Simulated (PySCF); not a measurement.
```xyz
15
charge 0, multiplicity 1
F     2.5309    0.0428   -1.2640
C     2.1060    0.2127   -0.0435
F     2.4990    1.4152    0.1896
F     2.9254   -0.6705    0.5951
C     0.6805    0.0881    0.1696
C     0.2258   -1.2248    0.4174
C    -1.1018   -1.5227    0.2944
C    -1.9996   -0.4588    0.1267
C    -1.5865    0.8449    0.0044
C    -0.2156    1.1133   -0.1477
H     0.9562   -1.9547    0.6993
H    -1.6221   -2.4534    0.3895
H    -3.0774   -0.7984    0.1050
H    -2.4261    1.5832   -0.1775
H     0.1886    2.1291   -0.4885
```

Geometry: a frame of a GFN2-xTB molecular-dynamics simulation, not a minimum.

Describe the molecule in this file.

The molecule is C7H5F3. As SMILES it reads `FC(F)(F)c1ccccc1`. Independent rings (smallest set): 1 of 6 members, 1 of them aromatic. Among its groups: C–F bond. Coordination: 1 C tetrahedral; 6 C trigonal planar.

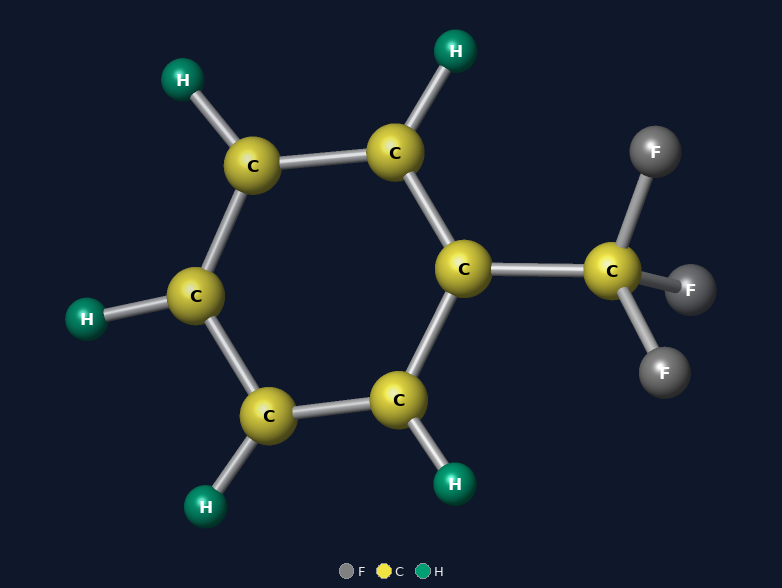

The PBE0/pcSseg-1 NMR shielding run behind this (15 atoms in its input) took 82 s on one thread (processor not recorded).
